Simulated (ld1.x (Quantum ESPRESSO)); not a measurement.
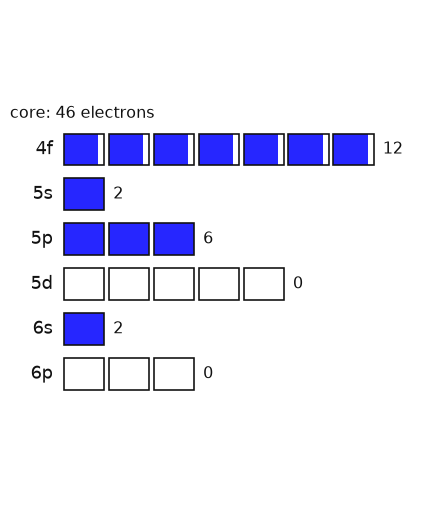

The valence shells of the reference configuration: a box for each of the 2l + 1 orbitals, shaded by the share of the shell that is filled, with the electron count at the right.

**Er: pseudopotential generation (part 1 of 2)**

System: erbium (Er, Z = 68), core [Kr] 4d10, reference valence 4f12 5s2 5p6 5d0 6s2 6p0, valence charge 22.
Method: PAW potential, revPBE, scalar-relativistic, made with ld1.x (Quantum ESPRESSO) 7.5.

Input:
```
 &input
   title='Er', zed=68., rel=1, dft='REVPBE', iswitch=3,
   config='[Xe] 4f12 5d0 6s2 6p0',
   nld=4, rlderiv=4.70, eminld=-6.0, emaxld=5.0, deld=0.02
 /
 &inputp
   pseudotype=3, lpaw=.true., tm=.true., lloc=-1, rcloc=2.14,
   nlcc=.true., new_core_ps=.true., rcore=1.35,
   which_augfun='BESSEL', rmatch_augfun=0.70,
   file_pseudopw='Er.UPF', file_wfcaegen='ae.wfc', file_wfcncgen='nc.wfc', file_beta='beta', file_chi='chi', file_wfcusgen='us.wfc'
 /
8
5S  1  0   2.00   0.00  1.65  2.05  0.0
6S  2  0   2.00   0.00  1.65  2.05  0.0
5P  2  1   6.00   0.00  2.00  2.25  0.0
6P  3  1   0.00   0.00  2.00  2.25  0.0
5D  3  2   0.00   0.00  4.00  4.35  0.0
5D  3  2   0.00   0.40  4.00  4.35  0.0
4F  4  3  12.00   0.00  1.00  1.35  0.0
4F  4  3   0.00   1.00  1.00  1.35  0.0
 &test
   configts(1)='4f12 5s2 5p6 5d0 6s2 6p0'
 /
```

Input of the test run:
```
 &input
   title='Er', zed=68., rel=1, dft='REVPBE', iswitch=2,
   config='[Xe] 4f12 5d0 6s2 6p0'
 /
 &test
   file_pseudo='Er.UPF', nconf=8,
   configts(1)='4f12 5s2 5p6 5d0 6s2 6p0',
   configts(2)='4f12 5s2 5p6 5d0 6s1 6p0',
   configts(3)='4f12 5s2 5p6 5d0 6s0 6p0',
   configts(4)='4f11 5s2 5p6 5d0 6s0 6p0',
   configts(5)='4f11 5s2 5p6 5d1 6s2 6p0',
   configts(6)='4f12 5s2 5p6 5d0 6s0 6p2',
   configts(7)='4f12 5s2 5p6 5d0 6s0 6p1',
   configts(8)='4f10 5s2 5p6 5d0 6s0 6p0'
 /
```

Run as:
```bash
ld1.x < Er.in > Er.out
```

The program's output:
```
     Program LD1 v.7.5
     --------------------------- All-electron run ----------------------------

     Er
     scalar relativistic calculation

     atomic number is 68.00
     dft =REVPBE   lsd =0 sic =0 latt =0  beta=0.20 tr2=1.0E-14
     Exchange-correlation= REVPBE
                           (   1   4   4   4   0   0   0)
     mesh =1267 r(mesh) = 100.03222 a.u. xmin = -7.00 dx = 0.01250
     1 Ry =  13.60569312 eV, c = 137.03599908

     n l     nl                  e(Ry)          e(Ha)          e(eV)
     1 0     1S 1( 2.00)     -4217.2535     -2108.6267    -57378.6569
     2 0     2S 1( 2.00)      -708.4792      -354.2396     -9639.3500
     2 1     2P 1( 6.00)      -626.5252      -313.2626     -8524.3090
     3 0     3S 1( 2.00)      -158.7452       -79.3726     -2159.8379
     3 1     3P 1( 6.00)      -133.8215       -66.9107     -1820.7342
     4 0     4S 1( 2.00)       -31.3150       -15.6575      -426.0625
     4 1     4P 1( 6.00)       -23.1210       -11.5605      -314.5774
     3 2     3D 1(10.00)      -102.6626       -51.3313     -1396.7952
     5 0     5S 1( 2.00)        -3.8114        -1.9057       -51.8563
     5 1     5P 1( 6.00)        -1.9387        -0.9693       -26.3768
     4 2     4D 1(10.00)       -12.1528        -6.0764      -165.3468
     4 3     4F 1(12.00)        -0.2285        -0.1142        -3.1087
     5 2     5D 1( 0.00)        -0.0638        -0.0319        -0.8679
     6 0     6S 1( 2.00)        -0.2777        -0.1388        -3.7781
     6 1     6P 1( 0.00)        -0.0831        -0.0415        -1.1306

     final scf error:  9.0E-15 reached in  43 iterations

     Etot =  -26173.379677 Ry,  -13086.689838 Ha, -356106.971875 eV

     Ekin =   28380.556108 Ry,   14190.278054 Ha,  386137.137066 eV
     Encl =  -64238.596415 Ry,  -32119.298207 Ha, -874010.629473 eV
     Eh   =   10240.563963 Ry,    5120.281981 Ha,  139329.970685 eV
     Exc  =    -555.903333 Ry,    -277.951666 Ha,   -7563.450153 eV

     normalization and overlap integrals

     s(1S/1S) =  1.000000  <r> =   0.0204  <r2> =    0.0006  r(max) =   0.0128
     s(2S/2S) =  1.000000  <r> =   0.0865  <r2> =    0.0088  r(max) =   0.0728
     s(2P/2P) =  1.000000  <r> =   0.0767  <r2> =    0.0072  r(max) =   0.0596
     s(3S/3S) =  1.000000  <r> =   0.2253  <r2> =    0.0580  r(max) =   0.2081
     s(3P/3P) =  1.000000  <r> =   0.2245  <r2> =    0.0584  r(max) =   0.2030
     s(4S/4S) =  1.000000  <r> =   0.5081  <r2> =    0.2914  r(max) =   0.4750
     s(4P/4P) =  1.000000  <r> =   0.5390  <r2> =    0.3306  r(max) =   0.4931
     s(3D/3D) =  1.000000  <r> =   0.2038  <r2> =    0.0487  r(max) =   0.1662
     s(5S/5S) =  1.000000  <r> =   1.2532  <r2> =    1.7704  r(max) =   1.1113
     s(5P/5P) =  1.000000  <r> =   1.4957  <r2> =    2.5550  r(max) =   1.2751
     s(4D/4D) =  1.000000  <r> =   0.5837  <r2> =    0.3957  r(max) =   0.5120
     s(4F/4F) =  1.000000  <r> =   0.8323  <r2> =    0.9758  r(max) =   0.5120
     s(5D/5D) =  1.000000  <r> =   3.7663  <r2> =   18.9346  r(max) =   2.1022
     s(6S/6S) =  1.000000  <r> =   4.0423  <r2> =   18.6809  r(max) =   3.4229
     s(6P/6P) =  1.000000  <r> =   6.0034  <r2> =   41.9920  r(max) =   4.7374

     ------------------------ End of All-electron run ------------------------

     --------------------- Generating PAW atomic setup --------------------

      Generating local potential from pseudized AE potential:
      Matching radius rcloc =   2.1400

      Local pseudo, rcloc= 2.129 Estimated cut-off energy=     5.55 Ry

      Computing core charge for nlcc:

       r > 1.36 : true rho core
      Core charge pseudized with two Bessel functions
      Integrated core pseudo-charge :   3.45
      Wfc-us  5S rcutus= 2.025  Estimated cut-off energy=    13.43 Ry
      Wfc-us  6S rcutus= 2.025  Estimated cut-off energy=    27.02 Ry
      Wfc-us  5P rcutus= 2.238  Estimated cut-off energy=    16.83 Ry
      Wfc-us  6P rcutus= 2.238  Estimated cut-off energy=    30.39 Ry
      Wfc-us  5D rcutus= 4.395  Estimated cut-off energy=     5.93 Ry
      Wfc-us  5D rcutus= 4.395  Estimated cut-off energy=    11.11 Ry
      Wfc-us  4F rcutus= 1.357  Estimated cut-off energy=    86.39 Ry
      Wfc-us  4F rcutus= 1.357  Estimated cut-off energy=   131.12 Ry

     Required augmentation: BESSEL   radius:    0.700000
     Suggested rho cutoff for augmentation: 307.92 Ry

     Estimated PAW energy = -886.668535 Ryd

     The PAW screened D coefficients
     3.72118     1.87976     0.00000     0.00000     0.00000     0.00000
     0.00000     0.00000
     1.87976     0.71539     0.00000     0.00000     0.00000     0.00000
     0.00000     0.00000
     0.00000     0.00000    -0.07474     0.19990     0.00000     0.00000
     0.00000     0.00000
     0.00000     0.00000     0.19990     0.03608     0.00000     0.00000
     0.00000     0.00000
     0.00000     0.00000     0.00000     0.00000    -0.08627     0.03944
     0.00000     0.00000
     0.00000     0.00000     0.00000     0.00000     0.03944    -0.23729
     0.00000     0.00000
     0.00000     0.00000     0.00000     0.00000     0.00000     0.00000
    -3.38315    -1.99083
     0.00000     0.00000     0.00000     0.00000     0.00000     0.00000
    -1.99083    -1.56738

     The PAW descreened D coefficients (US)
    -7.07522    -4.12549     0.00000     0.00000     0.00000     0.00000
     0.00000     0.00000
    -4.12549    -2.09723     0.00000     0.00000     0.00000     0.00000
     0.00000     0.00000
     0.00000     0.00000     1.26211    -1.69799     0.00000     0.00000
     0.00000     0.00000
     0.00000     0.00000    -1.69799    -0.97247     0.00000     0.00000
     0.00000     0.00000
     0.00000     0.00000     0.00000     0.00000    11.47479    -0.53254
     0.00000     0.00000
     0.00000     0.00000     0.00000     0.00000    -0.53254   -13.76002
     0.00000     0.00000
     0.00000     0.00000     0.00000     0.00000     0.00000     0.00000
     9.35823     4.72344
     0.00000     0.00000     0.00000     0.00000     0.00000     0.00000
     4.72344     1.96112

     ------------------- End of pseudopotential generation -------------------

     --------------------------- All-electron run ----------------------------

     Er
     scalar relativistic calculation

     atomic number is 68.00
     dft = SLA  PW   REVX PBC   lsd =0 sic =0 latt =0  beta=0.20 tr2=1.0E-14
     Exchange-correlation=  SLA  PW   REVX PBC
                           (   1   4   4   4   0   0   0)
     mesh =1267 r(mesh) = 100.03222 a.u. xmin = -7.00 dx = 0.01250
     1 Ry =  13.60569312 eV, c = 137.03599908

     n l     nl                  e(Ry)          e(Ha)          e(eV)
     1 0     1S 1( 2.00)     -4217.2535     -2108.6267    -57378.6569
     2 0     2S 1( 2.00)      -708.4792      -354.2396     -9639.3500
     2 1     2P 1( 6.00)      -626.5252      -313.2626     -8524.3090
     3 0     3S 1( 2.00)      -158.7452       -79.3726     -2159.8379
     3 1     3P 1( 6.00)      -133.8215       -66.9107     -1820.7342
     4 0     4S 1( 2.00)       -31.3150       -15.6575      -426.0625
     4 1     4P 1( 6.00)       -23.1210       -11.5605      -314.5774
     3 2     3D 1(10.00)      -102.6626       -51.3313     -1396.7952
     5 0     5S 1( 2.00)        -3.8114        -1.9057       -51.8563
     5 1     5P 1( 6.00)        -1.9387        -0.9693       -26.3768
     4 2     4D 1(10.00)       -12.1528        -6.0764      -165.3468
     4 3     4F 1(12.00)        -0.2285        -0.1142        -3.1087
     5 2     5D 1( 0.00)        -0.0638        -0.0319        -0.8679
     6 0     6S 1( 2.00)        -0.2777        -0.1388        -3.7781
     6 1     6P 1( 0.00)        -0.0831        -0.0415        -1.1306

     final scf error:  9.0E-15 reached in  43 iterations

     Etot =  -26173.379677 Ry,  -13086.689838 Ha, -356106.971875 eV

     Ekin =   28380.556108 Ry,   14190.278054 Ha,  386137.137066 eV
     Encl =  -64238.596415 Ry,  -32119.298207 Ha, -874010.629473 eV
     Eh   =   10240.563963 Ry,    5120.281981 Ha,  139329.970685 eV
     Exc  =    -555.903333 Ry,    -277.951666 Ha,   -7563.450153 eV

     normalization and overlap integrals

     s(1S/1S) =  1.000000  <r> =   0.0204  <r2> =    0.0006  r(max) =   0.0128
     s(2S/2S) =  1.000000  <r> =   0.0865  <r2> =    0.0088  r(max) =   0.0728
     s(2P/2P) =  1.000000  <r> =   0.0767  <r2> =    0.0072  r(max) =   0.0596
     s(3S/3S) =  1.000000  <r> =   0.2253  <r2> =    0.0580  r(max) =   0.2081
     s(3P/3P) =  1.000000  <r> =   0.2245  <r2> =    0.0584  r(max) =   0.2030
     s(4S/4S) =  1.000000  <r> =   0.5081  <r2> =    0.2914  r(max) =   0.4750
     s(4P/4P) =  1.000000  <r> =   0.5390  <r2> =    0.3306  r(max) =   0.4931
     s(3D/3D) =  1.000000  <r> =   0.2038  <r2> =    0.0487  r(max) =   0.1662
     s(5S/5S) =  1.000000  <r> =   1.2532  <r2> =    1.7704  r(max) =   1.1113
     s(5P/5P) =  1.000000  <r> =   1.4957  <r2> =    2.5550  r(max) =   1.2751
     s(4D/4D) =  1.000000  <r> =   0.5837  <r2> =    0.3957  r(max) =   0.5120
     s(4F/4F) =  1.000000  <r> =   0.8323  <r2> =    0.9758  r(max) =   0.5120
     s(5D/5D) =  1.000000  <r> =   3.7663  <r2> =   18.9346  r(max) =   2.1022
     s(6S/6S) =  1.000000  <r> =   4.0423  <r2> =   18.6809  r(max) =   3.4229
     s(6P/6P) =  1.000000  <r> =   6.0034  <r2> =   41.9920  r(max) =   4.7374

     ------------------------ End of All-electron run ------------------------

     Computing logarithmic derivative in   4.70799
     Computing logarithmic derivative in   4.70799
     Computing the partial wave expansion
     R is outside the sphere for l=    0 j= 0.00
     R is outside the sphere for l=    0 j= 0.00
     R is outside the sphere for l=    1 j= 0.00
     R is outside the sphere for l=    1 j= 0.00
     R is outside the sphere for l=    2 j= 0.00
     R is outside the sphere for l=    2 j= 0.00
     R is outside the sphere for l=    3 j= 0.00
     R is outside the sphere for l=    3 j= 0.00

     ---------------------- Testing the pseudopotential ----------------------

     Er
     scalar relativistic calculation

     atomic number is 68.00   valence charge is 22.00
     dft = SLA  PW   REVX PBC   lsd =0 sic =0 latt =0  beta=0.20 tr2=1.0E-14
     mesh =1267 r(mesh) = 100.03222 xmin = -7.00 dx = 0.01250

     n l     nl             e AE (Ry)        e PS (Ry)    De AE-PS (Ry)
     4 3     4F   1(12.00)       -0.22848       -0.22804       -0.00044
     1 0     5S   1( 2.00)       -3.81137       -3.81172        0.00035
     2 1     5P   1( 6.00)       -1.93866       -1.93873        0.00007
     3 2     5D   1( 0.00)       -0.06379       -0.06381        0.00001
     2 0     6S   1( 2.00)       -0.27769       -0.27779        0.00011
     3 1     6P   1( 0.00)       -0.08310       -0.08313        0.00003

     eps = 2.1E-15  iter = 26

     Etot =  -26173.379677 Ry,  -13086.689838 Ha, -356106.971875 eV
     Etotps =  -886.668551 Ry,    -443.334276 Ha,  -12063.740210 eV

     Ekin =     716.120883 Ry,     358.060441 Ha,    9743.320968 eV
     Encl =   -1420.115090 Ry,    -710.057545 Ha,  -19321.650113 eV
     Ehrt =     373.230514 Ry,     186.615257 Ha,    5078.059834 eV
     Ecxc =    -555.904858 Ry,    -277.952429 Ha,   -7563.470900 eV
     (Ecc =      -5.260141 Ry,      -2.630070 Ha,     -71.567862 eV)

     ---------------------- End of pseudopotential test ----------------------
```

Output of the test run (extracts):
```
     ---------------------- Testing the pseudopotential ----------------------

     Er
     scalar relativistic calculation

     atomic number is 68.00   valence charge is 22.00
     dft =SLA  PW   REVX PBC   lsd =0 sic =0 latt =0  beta=0.20 tr2=1.0E-14
     mesh =1267 r(mesh) = 100.03222 xmin = -7.00 dx = 0.01250

     n l     nl             e AE (Ry)        e PS (Ry)    De AE-PS (Ry)
     4 3     4F   1(12.00)       -0.22848       -0.22804       -0.00044
     1 0     5S   1( 2.00)       -3.81137       -3.81172        0.00035
     2 1     5P   1( 6.00)       -1.93866       -1.93873        0.00007
     3 2     5D   1( 0.00)       -0.06379       -0.06381        0.00001
     2 0     6S   1( 2.00)       -0.27769       -0.27779        0.00011
     3 1     6P   1( 0.00)       -0.08310       -0.08313        0.00003

     eps = 5.3E-15  iter = 26

     Etot =  -26173.379680 Ry,  -13086.689840 Ha, -356106.971913 eV
     Etotps =  -886.668552 Ry,    -443.334276 Ha,  -12063.740226 eV

     Ekin =     716.120880 Ry,     358.060440 Ha,    9743.320932 eV
     Encl =   -1420.115089 Ry,    -710.057544 Ha,  -19321.650095 eV
     Ehrt =     373.230514 Ry,     186.615257 Ha,    5078.059836 eV
     Ecxc =    -555.904858 Ry,    -277.952429 Ha,   -7563.470899 eV
     (Ecc =      -5.260141 Ry,      -2.630070 Ha,     -71.567862 eV)

     ---------------------- End of pseudopotential test ----------------------

     ---------------------- Testing the pseudopotential ----------------------

     Er
     scalar relativistic calculation

     atomic number is 68.00   valence charge is 22.00
     dft =SLA  PW   REVX PBC   lsd =0 sic =0 latt =0  beta=0.20 tr2=1.0E-14
     mesh =1267 r(mesh) = 100.03222 xmin = -7.00 dx = 0.01250

     n l     nl             e AE (Ry)        e PS (Ry)    De AE-PS (Ry)
     4 3     4F   1(12.00)       -0.70981       -0.71984        0.01004  !
     1 0     5S   1( 2.00)       -4.29800       -4.29559       -0.00240
     2 1     5P   1( 6.00)       -2.42445       -2.42548        0.00103
     3 2     5D   1( 0.00)       -0.48222       -0.47335       -0.00888  !
     2 0     6S   1( 1.00)       -0.65606       -0.65498       -0.00108
     3 1     6P   1( 0.00)       -0.39820       -0.39780       -0.00041

     eps = 6.4E-15  iter = 27

     Etot =  -26172.917111 Ry,  -13086.458556 Ha, -356100.678350 eV
     Etotps =  -886.206298 Ry,    -443.103149 Ha,  -12057.450931 eV
     dEtot_ae =       0.462568 Ry
     dEtot_ps =       0.462255 Ry,   Delta E=       0.000314 Ry

     Ekin =     714.392809 Ry,     357.196404 Ha,    9719.809327 eV
     Encl =   -1407.777476 Ry,    -703.888738 Ha,  -19153.788325 eV
     Ehrt =     362.775412 Ry,     181.387706 Ha,    4935.810925 eV
     Ecxc =    -555.597042 Ry,    -277.798521 Ha,   -7559.282859 eV
     (Ecc =      -5.260141 Ry,      -2.630070 Ha,     -71.567862 eV)

     ---------------------- End of pseudopotential test ----------------------
```

(Continued in part 2.) Outcome of the run: generated, but the overlap operator is not positive, so unusable.

Time and hardware: the run behind this took 8.8 s of wall time on one thread (processor not recorded).
